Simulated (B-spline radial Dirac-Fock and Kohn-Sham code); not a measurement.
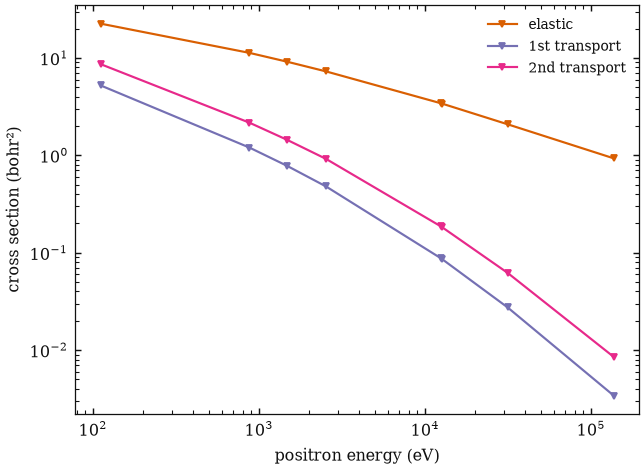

Integrated elastic and transport cross sections for positrons against energy. Species: the hassium atom. Method: Dirac partial waves in the static Dirac–Fock field, no polarisation or annihilation (computed with a B-spline radial code).

Question: What are the elastic and first transport cross sections at 1.47 keV?

Answer: 9.18 and 0.783 bohr².
